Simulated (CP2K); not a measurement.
# Near-edge X-ray absorption of aniline by TDDFT, part 2 of 2

Aim: the absorption lines of gas-phase aniline (C K edge), atom by atom, and how they depend on functional, basis and the core-level correction.

CP2K 2026.2; core excitations of aniline by linear-response TDDFT with core-valence separation.

So far. Step 2 (Relaxing the start structure): The optimisation converged. Bond lengths (Å): N1–C2 1.399, C2–C3 1.407, C2–C7 1.407, C3–C4 1.394, C4–C5 1.399, C5–C6 1.399, C6–C7 1.395, N–H 1.016, C–H 1.089 to 1.092.

**4. GW2X correction, C K edge**

Level of this step: core excitations by linear-response TDDFT with core-valence separation, all-electron GAPW, PBEh(45%), GW2X correction of the core level (CP2K).

Changed: GW2X switched on. The orbitals of the earlier run with this functional and basis are copied in, so most of the SCF is skipped.

run.inp reads:

```
&GLOBAL
  PROJECT mol
  RUN_TYPE ENERGY
  PRINT_LEVEL LOW
  PREFERRED_DIAG_LIBRARY SCALAPACK
&END GLOBAL
&FORCE_EVAL
  &DFT
    BASIS_SET_FILE_NAME EMSL_BASIS_SETS
    POTENTIAL_FILE_NAME POTENTIAL
    AUTO_BASIS RI_XAS MEDIUM
    CHARGE 0
    &MGRID
      CUTOFF 300
      REL_CUTOFF 50
      NGRIDS 5
    &END MGRID
    &QS
      METHOD GAPW
    &END QS
    &POISSON
      PERIODIC NONE
      PSOLVER WAVELET
    &END POISSON
    &SCF
      SCF_GUESS RESTART
      EPS_SCF 1.0E-07
      MAX_SCF 60
    &END SCF
    &XC
      &XC_FUNCTIONAL
        &HYB_GGA_XC_PBEH
          _BETA 0.45
        &END HYB_GGA_XC_PBEH
      &END XC_FUNCTIONAL
      &HF
        FRACTION 0.45
        &MEMORY
          MAX_MEMORY 6000
        &END MEMORY
      &END HF
    &END XC
    &XAS_TDP
      &DONOR_STATES
        DEFINE_EXCITED BY_INDEX
        ATOM_LIST 2 3 4 5
        STATE_TYPES 1s 1s 1s 1s
        N_SEARCH 7
        LOCALIZE
      &END DONOR_STATES
      TAMM_DANCOFF T
      N_EXCITED 30
      GRID C 150 200
      &KERNEL
        RI_REGION 3
        &XC_FUNCTIONAL
          &HYB_GGA_XC_PBEH
            _BETA 0.45
          &END HYB_GGA_XC_PBEH
        &END XC_FUNCTIONAL
        &EXACT_EXCHANGE
          FRACTION 0.45
        &END EXACT_EXCHANGE
      &END KERNEL
      &GW2X
      &END GW2X
    &END XAS_TDP
    &LOCALIZE
    &END LOCALIZE
  &END DFT
  &SUBSYS
    &CELL
      ABC 14 14 14
      PERIODIC NONE
    &END CELL
    &TOPOLOGY
      &CENTER_COORDINATES
      &END CENTER_COORDINATES
    &END TOPOLOGY
    &COORD
      N     2.282887   -0.328891    0.292438
      C     0.908879   -0.133378    0.115348
      C     0.295179    1.054412    0.554358
      C    -1.082421    1.227761    0.426814
      C    -1.880013    0.225896   -0.136880
      C    -1.273694   -0.957951   -0.570089
      C     0.103772   -1.141071   -0.446660
      H     2.707795   -1.014043   -0.325039
      H     2.835677    0.520518    0.357508
      H     0.907376    1.841816    0.997793
      H    -1.535473    2.158382    0.770521
      H    -2.955497    0.366331   -0.236285
      H    -1.878966   -1.749844   -1.012438
      H     0.564500   -2.069940   -0.787389
    &END COORD
    &KIND N
      BASIS_SET aug-cc-pVDZ
      POTENTIAL ALL
    &END KIND
    &KIND C
      BASIS_SET aug-cc-pVDZ
      POTENTIAL ALL
    &END KIND
    &KIND H
      BASIS_SET aug-cc-pVDZ
      POTENTIAL ALL
    &END KIND
  &END SUBSYS
&END FORCE_EVAL
```

The run is started by

```
$ OMP_NUM_THREADS=4 cp2k.psmp -i run.inp -o run.out
```

Numbers of over 12 decimals in the logs are rounded to 6 here.

The log of the run:

```text
 [... SCF ...]
 Total energy:                                              -287.329066
 [...]
  # Start of calculations for donor state of type 1s for atom   3 of kind C
    The following localized MO(s) have been associated with the donor state(s)
    based on the overlap with the components of a minimal STO basis:
                                             Spin   MO index     overlap(sum)
                                                1          6          0.97562
    The next best overlap for spin 1 is 0.00000 for MO with index    1
    Mulliken population analysis retricted to the associated MO(s) yields:
                                                  Spin  MO index     charge
                                                     1         6      0.974
    - GW2X correction for donor MO with spin  1 and MO index    6:
                             iteration                convergence (eV)
                                     1                       11.145205
                                     2                        2.258911
                                     3                        0.034690
                                     4                        0.000007
      Final GW2X shift for this donor MO (eV):   5.664227
    Calculations done:
    First singlet XAS excitation energy (eV):                287.234411
    Ionization potentials for XPS (GW2X):                    291.467435
  # Start of calculations for donor state of type 1s for atom   4 of kind C
    The following localized MO(s) have been associated with the donor state(s)
    based on the overlap with the components of a minimal STO basis:
                                             Spin   MO index     overlap(sum)
                                                1          4          0.97824
    The next best overlap for spin 1 is 0.00000 for MO with index    1
    Mulliken population analysis retricted to the associated MO(s) yields:
                                                  Spin  MO index     charge
                                                     1         4      0.977
    - GW2X correction for donor MO with spin  1 and MO index    4:
                             iteration                convergence (eV)
[...]
Final GW2X shift for this donor MO (eV):   5.755832
    Calculations done:
    First singlet XAS excitation energy (eV):                287.175552
    Ionization potentials for XPS (GW2X):                    291.730566
  # Computing the RI 3-center Exchange integrals for batch    2(/   2) of 2 atoms of kind: C
  # Start of calculations for donor state of type 1s for atom   2 of kind C
    The following localized MO(s) have been associated with the donor state(s)
    based on the overlap with the components of a minimal STO basis:
                                             Spin   MO index     overlap(sum)
                                                1          2          0.97749
    The next best overlap for spin 1 is 0.00000 for MO with index    1
    Mulliken population analysis retricted to the associated MO(s) yields:
                                                  Spin  MO index     charge
                                                     1         2      0.976
    - GW2X correction for donor MO with spin  1 and MO index    2:
                             iteration                convergence (eV)
[...]
Final GW2X shift for this donor MO (eV):   5.680516
    Calculations done:
    First singlet XAS excitation energy (eV):                288.366332
    Ionization potentials for XPS (GW2X):                    292.821500
  # Start of calculations for donor state of type 1s for atom   5 of kind C
    The following localized MO(s) have been associated with the donor state(s)
    based on the overlap with the components of a minimal STO basis:
                                             Spin   MO index     overlap(sum)
                                                1          7          0.97683
    The next best overlap for spin 1 is 0.00000 for MO with index    1
    Mulliken population analysis retricted to the associated MO(s) yields:
                                                  Spin  MO index     charge
                                                     1         7      0.975
    - GW2X correction for donor MO with spin  1 and MO index    7:
                             iteration                convergence (eV)
[...]
3                        0.035651
                                     4                        0.000008
      Final GW2X shift for this donor MO (eV):   5.693606
    Calculations done:
    First singlet XAS excitation energy (eV):                287.378062
    Ionization potentials for XPS (GW2X):                    291.362862
  !===========================================================================!
  !     End of TDDFPT driven X-rays absorption spectroscopy calculations      !
  !===========================================================================!
 ENERGY| Total FORCE_EVAL ( QS ) energy [hartree]           -285.754586
```

It took 35 s on 4 threads of Arm Neoverse V1, shared host; peak memory 3.3 GiB.

The closing ENERGY line (-285.755 Ha) differs from the SCF total energy (-287.329 Ha); it is printed after the GW2X step and isn't used here.

Against PBEh(45%) in aug-cc-pVDZ, the leading lines move by +5.68 eV (C2, to 288.37), +5.66 eV (C3, to 287.23), +5.76 eV (C4, to 287.18) and +5.70 eV (C5, to 287.38).

| atom | GW2X shift (eV) | core ionisation energy (eV) | leading line (eV) | term value (eV) |
| --- | --- | --- | --- | --- |
| C2 | 5.68 | 292.82 | 288.37 | 4.45 |
| C3 | 5.66 | 291.47 | 287.23 | 4.24 |
| C4 | 5.76 | 291.73 | 287.18 | 4.55 |
| C5 | 5.69 | 291.36 | 287.38 | 3.98 |

**5. Another functional, C K edge**

Changed: functional from PBEh(45%) to PBEh(60%).

run.inp reads:

```
&GLOBAL
  PROJECT mol
  RUN_TYPE ENERGY
  PRINT_LEVEL LOW
  PREFERRED_DIAG_LIBRARY SCALAPACK
&END GLOBAL
&FORCE_EVAL
  &DFT
    BASIS_SET_FILE_NAME EMSL_BASIS_SETS
    POTENTIAL_FILE_NAME POTENTIAL
    AUTO_BASIS RI_XAS MEDIUM
    CHARGE 0
    &MGRID
      CUTOFF 300
      REL_CUTOFF 50
      NGRIDS 5
    &END MGRID
    &QS
      METHOD GAPW
    &END QS
    &POISSON
      PERIODIC NONE
      PSOLVER WAVELET
    &END POISSON
    &SCF
      SCF_GUESS ATOMIC
      EPS_SCF 1.0E-07
      MAX_SCF 60
    &END SCF
    &XC
      &XC_FUNCTIONAL
        &HYB_GGA_XC_PBEH
          _BETA 0.60
        &END HYB_GGA_XC_PBEH
      &END XC_FUNCTIONAL
      &HF
        FRACTION 0.6
        &MEMORY
          MAX_MEMORY 6000
        &END MEMORY
      &END HF
    &END XC
    &XAS_TDP
      &DONOR_STATES
        DEFINE_EXCITED BY_INDEX
        ATOM_LIST 2 3 4 5
        STATE_TYPES 1s 1s 1s 1s
        N_SEARCH 7
        LOCALIZE
      &END DONOR_STATES
      TAMM_DANCOFF T
      N_EXCITED 30
      GRID C 150 200
      &KERNEL
        RI_REGION 3
        &XC_FUNCTIONAL
          &HYB_GGA_XC_PBEH
            _BETA 0.60
          &END HYB_GGA_XC_PBEH
        &END XC_FUNCTIONAL
        &EXACT_EXCHANGE
          FRACTION 0.6
        &END EXACT_EXCHANGE
      &END KERNEL
    &END XAS_TDP
    &LOCALIZE
    &END LOCALIZE
  &END DFT
  &SUBSYS
    &CELL
      ABC 14 14 14
      PERIODIC NONE
    &END CELL
    &TOPOLOGY
      &CENTER_COORDINATES
      &END CENTER_COORDINATES
    &END TOPOLOGY
    &COORD
      N     2.282887   -0.328891    0.292438
      C     0.908879   -0.133378    0.115348
      C     0.295179    1.054412    0.554358
      C    -1.082421    1.227761    0.426814
      C    -1.880013    0.225896   -0.136880
      C    -1.273694   -0.957951   -0.570089
      C     0.103772   -1.141071   -0.446660
      H     2.707795   -1.014043   -0.325039
      H     2.835677    0.520518    0.357508
      H     0.907376    1.841816    0.997793
      H    -1.535473    2.158382    0.770521
      H    -2.955497    0.366331   -0.236285
      H    -1.878966   -1.749844   -1.012438
      H     0.564500   -2.069940   -0.787389
    &END COORD
    &KIND N
      BASIS_SET aug-cc-pVDZ
      POTENTIAL ALL
    &END KIND
    &KIND C
      BASIS_SET aug-cc-pVDZ
      POTENTIAL ALL
    &END KIND
    &KIND H
      BASIS_SET aug-cc-pVDZ
      POTENTIAL ALL
    &END KIND
  &END SUBSYS
&END FORCE_EVAL
```

The log of the run:

```text
 [... SCF ...]
 Total energy:                                              -287.352935
 [...]
  # Start of calculations for donor state of type 1s for atom   3 of kind C
    The following localized MO(s) have been associated with the donor state(s)
    based on the overlap with the components of a minimal STO basis:
                                             Spin   MO index     overlap(sum)
                                                1          6          0.97936
[...]
Mulliken population analysis retricted to the associated MO(s) yields:
                                                  Spin  MO index     charge
                                                     1         7      0.979
    Calculations done:
    First singlet XAS excitation energy (eV):                285.768140
  !===========================================================================!
  !     End of TDDFPT driven X-rays absorption spectroscopy calculations      !
  !===========================================================================!
 ENERGY| Total FORCE_EVAL ( QS ) energy [hartree]           -287.352935
```

It took 90 s on 4 threads; peak memory 3.1 GiB.

Against PBEh(45%) in aug-cc-pVDZ, the leading lines move by +3.90 eV (C2, to 286.59), +4.15 eV (C3, to 285.72), +3.99 eV (C4, to 285.41) and +4.09 eV (C5, to 285.77); the strength of C2's goes from 0.0617 to 0.0712. The next line of C2 over the strength cut lies 4.05 eV higher, against 3.49.

**6. Another basis, C K edge**

Changed: basis from aug-cc-pVDZ to pc-1.

run.inp reads:

```
&GLOBAL
  PROJECT mol
  RUN_TYPE ENERGY
  PRINT_LEVEL LOW
  PREFERRED_DIAG_LIBRARY SCALAPACK
&END GLOBAL
&FORCE_EVAL
  &DFT
    BASIS_SET_FILE_NAME EMSL_BASIS_SETS
    POTENTIAL_FILE_NAME POTENTIAL
    AUTO_BASIS RI_XAS MEDIUM
    CHARGE 0
    &MGRID
      CUTOFF 300
      REL_CUTOFF 50
      NGRIDS 5
    &END MGRID
    &QS
      METHOD GAPW
    &END QS
    &POISSON
      PERIODIC NONE
      PSOLVER WAVELET
    &END POISSON
    &SCF
      SCF_GUESS ATOMIC
      EPS_SCF 1.0E-07
      MAX_SCF 60
    &END SCF
    &XC
      &XC_FUNCTIONAL
        &HYB_GGA_XC_PBEH
          _BETA 0.45
        &END HYB_GGA_XC_PBEH
      &END XC_FUNCTIONAL
      &HF
        FRACTION 0.45
        &MEMORY
          MAX_MEMORY 6000
        &END MEMORY
      &END HF
    &END XC
    &XAS_TDP
      &DONOR_STATES
        DEFINE_EXCITED BY_INDEX
        ATOM_LIST 2 3 4 5
        STATE_TYPES 1s 1s 1s 1s
        N_SEARCH 7
        LOCALIZE
      &END DONOR_STATES
      TAMM_DANCOFF T
      N_EXCITED 30
      GRID C 150 200
      &KERNEL
        RI_REGION 3
        &XC_FUNCTIONAL
          &HYB_GGA_XC_PBEH
            _BETA 0.45
          &END HYB_GGA_XC_PBEH
        &END XC_FUNCTIONAL
        &EXACT_EXCHANGE
          FRACTION 0.45
        &END EXACT_EXCHANGE
      &END KERNEL
    &END XAS_TDP
    &LOCALIZE
    &END LOCALIZE
  &END DFT
  &SUBSYS
    &CELL
      ABC 14 14 14
      PERIODIC NONE
    &END CELL
    &TOPOLOGY
      &CENTER_COORDINATES
      &END CENTER_COORDINATES
    &END TOPOLOGY
    &COORD
      N     2.282887   -0.328891    0.292438
      C     0.908879   -0.133378    0.115348
      C     0.295179    1.054412    0.554358
      C    -1.082421    1.227761    0.426814
      C    -1.880013    0.225896   -0.136880
      C    -1.273694   -0.957951   -0.570089
      C     0.103772   -1.141071   -0.446660
      H     2.707795   -1.014043   -0.325039
      H     2.835677    0.520518    0.357508
      H     0.907376    1.841816    0.997793
      H    -1.535473    2.158382    0.770521
      H    -2.955497    0.366331   -0.236285
      H    -1.878966   -1.749844   -1.012438
      H     0.564500   -2.069940   -0.787389
    &END COORD
    &KIND N
      BASIS_SET pc-1
      POTENTIAL ALL
    &END KIND
    &KIND C
      BASIS_SET pc-1
      POTENTIAL ALL
    &END KIND
    &KIND H
      BASIS_SET pc-1
      POTENTIAL ALL
    &END KIND
  &END SUBSYS
&END FORCE_EVAL
```

The log of the run:

```text
 [... SCF ...]
 Total energy:                                              -287.229436
 [...]
  # Start of calculations for donor state of type 1s for atom   3 of kind C
    The following localized MO(s) have been associated with the donor state(s)
    based on the overlap with the components of a minimal STO basis:
                                             Spin   MO index     overlap(sum)
                                                1          6          0.99657
[...]
Mulliken population analysis retricted to the associated MO(s) yields:
                                                  Spin  MO index     charge
                                                     1         7      0.997
    Calculations done:
    First singlet XAS excitation energy (eV):                281.391139
  !===========================================================================!
  !     End of TDDFPT driven X-rays absorption spectroscopy calculations      !
  !===========================================================================!
 ENERGY| Total FORCE_EVAL ( QS ) energy [hartree]           -287.229436
```

The job ended after 45 s (4 threads; peak memory 1.9 GiB; 1.7 min of CPU time).

Against PBEh(45%) in aug-cc-pVDZ, the leading lines move by -0.30 eV (C2, to 282.39), -0.28 eV (C3, to 281.29), -0.32 eV (C4, to 281.10) and -0.29 eV (C5, to 281.39); the strength of C2's goes from 0.0617 to 0.0670. The next line of C2 over the strength cut lies 3.97 eV higher, against 3.49.

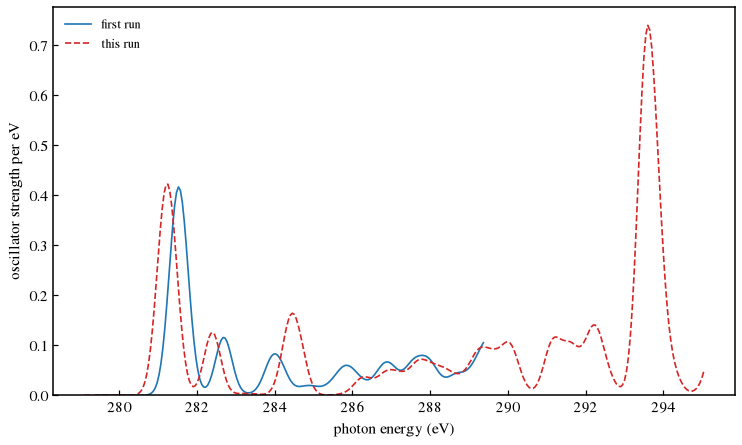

This run beside the first.

**7. Scalar relativity, C K edge**

Changed: relativity from none to ZORA.

run.inp reads:

```
&GLOBAL
  PROJECT mol
  RUN_TYPE ENERGY
  PRINT_LEVEL LOW
  PREFERRED_DIAG_LIBRARY SCALAPACK
&END GLOBAL
&FORCE_EVAL
  &DFT
    BASIS_SET_FILE_NAME EMSL_BASIS_SETS
    POTENTIAL_FILE_NAME POTENTIAL
    AUTO_BASIS RI_XAS MEDIUM
    CHARGE 0
    &MGRID
      CUTOFF 300
      REL_CUTOFF 50
      NGRIDS 5
    &END MGRID
    &QS
      METHOD GAPW
    &END QS
    &POISSON
      PERIODIC NONE
      PSOLVER WAVELET
    &END POISSON
    &SCF
      SCF_GUESS ATOMIC
      EPS_SCF 1.0E-07
      MAX_SCF 60
    &END SCF
    &RELATIVISTIC
      METHOD ZORA
      ZORA_TYPE MP
      TRANSFORMATION ATOM
    &END RELATIVISTIC
    &XC
      &XC_FUNCTIONAL
        &HYB_GGA_XC_PBEH
          _BETA 0.45
        &END HYB_GGA_XC_PBEH
      &END XC_FUNCTIONAL
      &HF
        FRACTION 0.45
        &MEMORY
          MAX_MEMORY 6000
        &END MEMORY
      &END HF
    &END XC
    &XAS_TDP
      &DONOR_STATES
        DEFINE_EXCITED BY_INDEX
        ATOM_LIST 2 3 4 5
        STATE_TYPES 1s 1s 1s 1s
        N_SEARCH 7
        LOCALIZE
      &END DONOR_STATES
      TAMM_DANCOFF T
      N_EXCITED 30
      GRID C 150 200
      &KERNEL
        RI_REGION 3
        &XC_FUNCTIONAL
          &HYB_GGA_XC_PBEH
            _BETA 0.45
          &END HYB_GGA_XC_PBEH
        &END XC_FUNCTIONAL
        &EXACT_EXCHANGE
          FRACTION 0.45
        &END EXACT_EXCHANGE
      &END KERNEL
    &END XAS_TDP
    &LOCALIZE
    &END LOCALIZE
  &END DFT
  &SUBSYS
    &CELL
      ABC 14 14 14
      PERIODIC NONE
    &END CELL
    &TOPOLOGY
      &CENTER_COORDINATES
      &END CENTER_COORDINATES
    &END TOPOLOGY
    &COORD
      N     2.282887   -0.328891    0.292438
      C     0.908879   -0.133378    0.115348
      C     0.295179    1.054412    0.554358
      C    -1.082421    1.227761    0.426814
      C    -1.880013    0.225896   -0.136880
      C    -1.273694   -0.957951   -0.570089
      C     0.103772   -1.141071   -0.446660
      H     2.707795   -1.014043   -0.325039
      H     2.835677    0.520518    0.357508
      H     0.907376    1.841816    0.997793
      H    -1.535473    2.158382    0.770521
      H    -2.955497    0.366331   -0.236285
      H    -1.878966   -1.749844   -1.012438
      H     0.564500   -2.069940   -0.787389
    &END COORD
    &KIND N
      BASIS_SET aug-cc-pVDZ
      POTENTIAL ALL
    &END KIND
    &KIND C
      BASIS_SET aug-cc-pVDZ
      POTENTIAL ALL
    &END KIND
    &KIND H
      BASIS_SET aug-cc-pVDZ
      POTENTIAL ALL
    &END KIND
  &END SUBSYS
&END FORCE_EVAL
```

The log of the run:

```text
 [... SCF ...]
 Total energy:                                              -287.495055
 [...]
  # Start of calculations for donor state of type 1s for atom   3 of kind C
    The following localized MO(s) have been associated with the donor state(s)
    based on the overlap with the components of a minimal STO basis:
                                             Spin   MO index     overlap(sum)
                                                1          6          0.95770
[...]
Mulliken population analysis retricted to the associated MO(s) yields:
                                                  Spin  MO index     charge
                                                     1         7      0.958
    Calculations done:
    First singlet XAS excitation energy (eV):                281.859622
  !===========================================================================!
  !     End of TDDFPT driven X-rays absorption spectroscopy calculations      !
  !===========================================================================!
 ENERGY| Total FORCE_EVAL ( QS ) energy [hartree]           -287.495055
```

The job ended after 86 s (4 threads; peak memory 3 GiB).

Against PBEh(45%) in aug-cc-pVDZ, the leading lines move by +0.18 eV (C2, to 282.87), +0.13 eV (C3, to 281.70), +0.20 eV (C4, to 281.62) and +0.18 eV (C5, to 281.86). The next line of C2 over the strength cut lies 3.56 eV higher, against 3.49.

**8. The C K edge level by level**

| level | exact exchange (%) | C2 (eV) | C3 (eV) | C4 (eV) | C5 (eV) |
| --- | --- | --- | --- | --- | --- |
| PBEh(45%) | 45 | 282.69 | 281.57 | 281.42 | 281.68 |
| PBEh(60%) | 60 | 286.59 | 285.72 | 285.41 | 285.77 |
| PBEh(45%) + GW2X | 45 | 288.37 | 287.23 | 287.18 | 287.38 |

Leading lines.

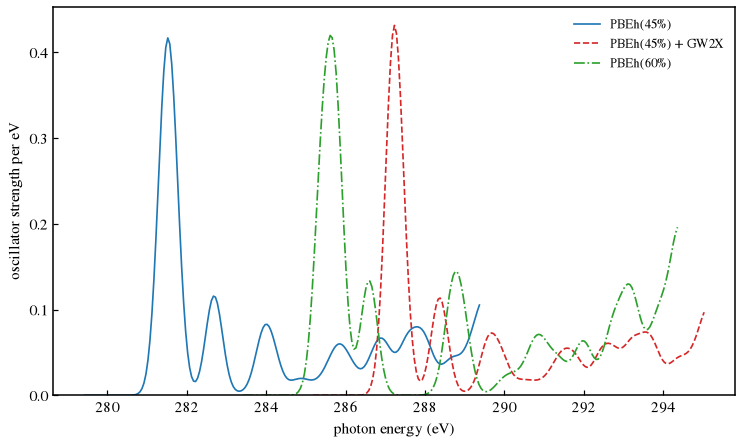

The spectrum at each level.

**9. Summary of results**

| Property | Result |
| --- | --- |
| C 1s ionisation energy, PBEh(45%) + GW2X | C2 292.82, C3 291.47, C4 291.73 and C5 291.36 eV |
| C K edge, leading lines, PBEh(45%) + GW2X | C2 288.37 eV, C3 287.23 eV, C4 287.18 eV and C5 287.38 eV |

**Reading.** ZORA raises the C K line by 0.18 eV in this basis. At the C K edge the leading line of C2 moves from 282.7 eV (PBEh(45%)) to 286.6 eV (PBEh(60%)); with GW2X it lies at 288.4 eV (PBEh(45%)). At PBEh(45%) + GW2X the leading lines run from C4 (bonded to 2 C and H) to C2 (bonded to 2 C and N) over 1.19 eV. Lines are vertical, at one geometry, with no vibrational structure. GW2X ionisation energies and lines can be off by 1 to 2 eV either way, and a good line position may hide errors that cancel. These values hold no scalar relativity, about 0.1 eV for C 1s. Rydberg lines, and the discretised continuum above threshold, depend on the basis and the box.

[Banner, clock and machine lines of the logs are left out without a mark of their own.]

[Logs are printed without paths, hosts, clocks, repeated set-up lines and the standing remarks that a program may print on its own settings, such as how far it seeks lower states.]

[Hosts, paths, dates, database ids (printed as entryN), source tags and the programs' standing remarks are cut or masked in the printed files.]
